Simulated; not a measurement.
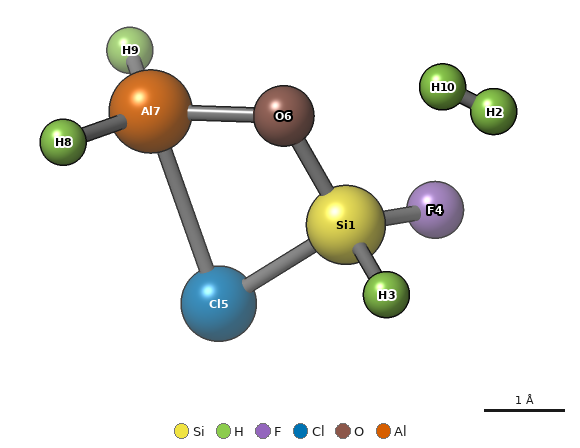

Starting structure of AlSiH$_{5}$OClF. The picture is a ball-and-stick view, seen at a tilt.

The run was meant to prepare an end point of a later path (reaction) calculation, from a guessed geometry; whether the relaxed structure still is that end point isn't judged here.

Theory: RKS PBE0-D4/def2-SVP.

Input
```yaml
crystal:
  periodic: [false, false, false]
  atoms:
    - { symbol: Si, position_ang: [-0.015209, -0.565633, -0.141559] }
    - { symbol: H, position_ang: [0.812659, 0.649186, 2.080391] }
    - { symbol: H, position_ang: [1.165139, 0.208148, -0.548841] }
    - { symbol: F, position_ang: [-1.217727, 0.44021, 0.196035] }
    - { symbol: Cl, position_ang: [-0.681485, -1.696885, -1.817052] }
    - { symbol: O, position_ang: [0.179479, -1.796568, 0.929396] }
    - { symbol: Al, position_ang: [-0.296369, -3.378589, 0.271401] }
    - { symbol: H, position_ang: [0.881989, -4.291921, -0.25406] }
    - { symbol: H, position_ang: [-1.757894, -3.875914, 0.605761] }
    - { symbol: H, position_ang: [0.837019, -0.066034, 2.148528] }
basis:
  gaussian: { orbitals: def2-SVP }
hamiltonian:
  xc: pbe0
  dispersion: d4
relax:
  f_tol: 0.03
  max_steps: 50
```

Run as
```bash
dft run input.yaml --threads 2 --pin off --max-ram 3072MiB --backend cpu --events-out ev --progress --plain --runs-dir out
```

Q: Predict the outcome.

A: After 3 geometry steps the energy has fallen by 2.79 kcal/mol. The largest force component goes from 1.8 to 0.019 eV/Å. The largest move after the best rigid fit is that of H2, 0.45 Å. By element the largest moves are H 0.45 Å, Si 0.14 Å, Cl 0.14 Å, F 0.12 Å, O 0.12 Å, Al 0.09 Å. Among the contacts that change: H2–H10 0.719 → 0.762 Å, Si1–O6 1.643 → 1.609 Å, Cl5–Al7 2.709 → 2.721 Å. Cost: 15 s on 2 threads of Intel(R) Xeon(R) Platinum 8375C CPU @ 2.90GHz (Ice Lake), with other jobs on the host, peak memory 0.27 GiB.

Step by step:

```
step  E − E(0), kcal/mol  largest force component, eV/Å
   0                0.00                         1.8127
   1               -2.18                         0.5744
   2               -2.75                         0.1401
   3               -2.79                         0.0189
```

The structure at the end:

```xyz
10

Si   -0.0624   -0.6397   -0.2452
H     0.9515    0.9054    2.4175
H     1.1199    0.1407   -0.6380
F    -1.2541    0.3795    0.0965
Cl   -0.7293   -1.7787   -1.9135
O     0.1334   -1.8266    0.8236
Al   -0.3241   -3.4309    0.2099
H     0.8662   -4.3401   -0.2930
H    -1.7818   -3.9293    0.5577
H     0.9882    0.1457    2.4545
```

After the run, drawn alike:

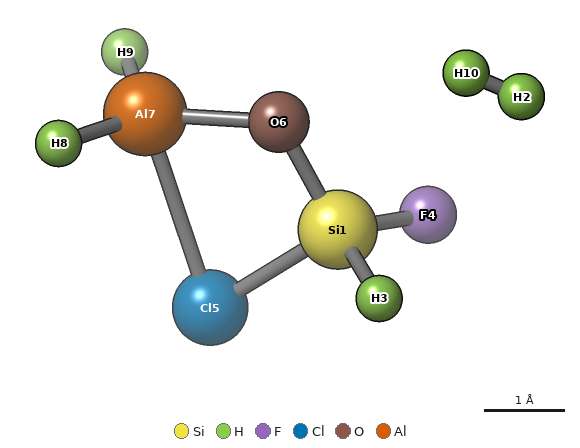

Limits of the set-up: the start holds two separate molecules, 2.2 Å apart at their closest, whose relative position is a soft coordinate.
